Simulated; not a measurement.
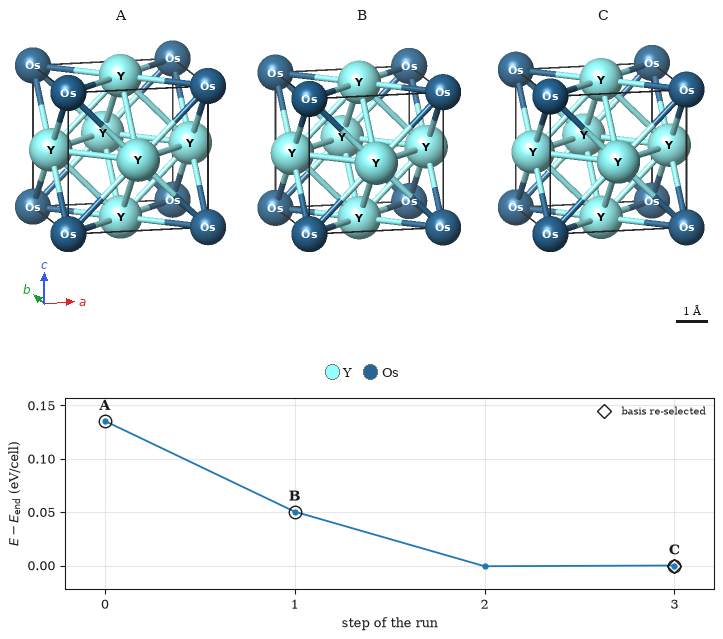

Frames of a relaxation of solid Y$_{3}$Os (built on the Cu3Au (L1_2)_221 type) (coarse preliminary run), marked on the history of the run. The picture is a ball-and-stick view of the cell of the calculation, seen slightly off an axis.

Case: Cu3Au (L1_2) type (Pm-3m, No. 221).

Method: DFT PBE, scalar-relativistic, plane waves, PAW. Set-up: plane-wave cutoff 420 eV; k-point mesh 4 × 4 × 4; occupations gaussian; smearing width 0.1 eV; no spin polarisation; cell and atoms relaxed; force threshold 0.04 eV/Å; at most 70 steps.

Q: What happens along the run?

A: The atoms keep their places relative to the cell (all moves are under 0.005 Å). Cell: a = b = c 4.737 → 4.618 Å (−2.5 %). Volume −7.4 %. Near-neighbour distances that change, for instance: Os–Y 3.350 → 3.265 Å, Y–Y 3.350 → 3.265 Å. The space group stays Pm-3m (No. 221). Over 2 accepted moves (3 points after the start) the energy falls by 0.135 eV per cell of the calculation. All forces vanish by symmetry, so only the cell relaxes. Pressure: −4.98 GPa at the start and −0.29 GPa at the end. At 1 point the geometry stayed and the basis and grid were re-selected for the new cell (energy shift of 0.7 meV per cell of the calculation at most each time). The run took 9.2 s on 1 thread of Arm Neoverse V1 (shared host), peak memory 0.35 GiB. From step 0 to 1: volume −12.2 %, energy −85.0 meV per cell of the calculation. From step 1 to 3: volume +5.5 %, energy −50.4 meV per cell of the calculation.
